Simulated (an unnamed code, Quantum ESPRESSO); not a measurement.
# 2H-WS2 on 2H-MoS2, AA' stacking: the dipole at a withheld member of a series

**Set-up.** Quantum ESPRESSO 7.5, PBE, GBRV ultrasoft. Cell and atoms are relaxed without a field with a D3(BJ) correction and then held. Sawtooth field with dipole correction, 17 Å of vacuum in the starting cell, Fermi-Dirac smearing of 0.002 Ry; bands along a path at each field. The series steps the field along the normal.

```tsv
field along the normal	dipole (e Å)
0 V/Å	0.0019
0.05 V/Å	0.0265
0.1 V/Å	0.0510
0.2 V/Å	0.1002
0.4 V/Å	0.1986
```

One more run was made and is withheld. What is the dipole at 0.3 V/Å?

By hand: The rows at 0.2 V/Å and 0.4 V/Å give a slope of (0.1986 − (0.1002))/(0.4 − (0.2)) = 0.492, so a straight line gives 0.1494 e Å. A parabola through these and the row at 0.1 V/Å gives 0.1494 e Å.

**The withheld run.** 0.1495 e Å. The line misses by −0.0001 and the parabola by −0.0001 e Å. Both misses are under 5 % of the step from the nearer row.

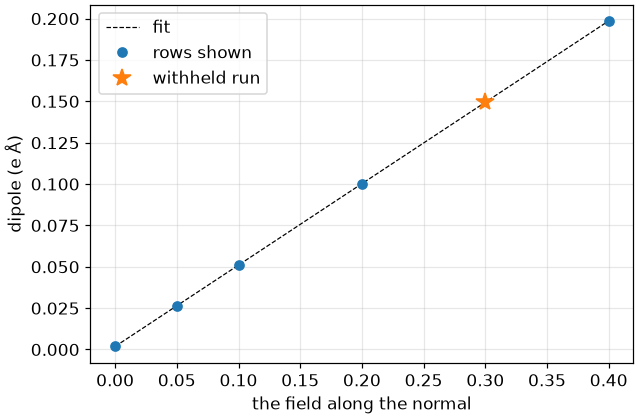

The rows shown, the fit and the withheld run.

Caveats: Ions are held; semilocal gaps are too small; in strong fields empty levels can belong to the vacuum; one stacking. The layers share one strained lattice. Members without a usable value, or on the other side of zero field or charge, are not listed.

Measured cost of this study's runs, whether or not they are used above (PBE, MoWS4, 6 atoms), all on 4 MPI ranks of Arm Neoverse V1, shared host:

| program | run | k-mesh | cutoff | runs | wall time |
| --- | --- | --- | --- | --- | --- |
| Quantum ESPRESSO's pw.x | SCF | 12×12×1 | 40 Ry | 11 | 1.9 to 3.9 min each |
| Quantum ESPRESSO's pp.x | post-processing | – | – | 11 | 1.3 s each |
| Quantum ESPRESSO's pw.x | bands at fixed density | – | 40 Ry | 11 | 42 to 45 s each |

Each time is that of one step. Some steps read the files of earlier runs, which need not all be listed here.

[Logs are printed without paths, hosts, clocks, repeated set-up lines and the standing remarks that a program may print on its own settings, such as how far it seeks lower states.]
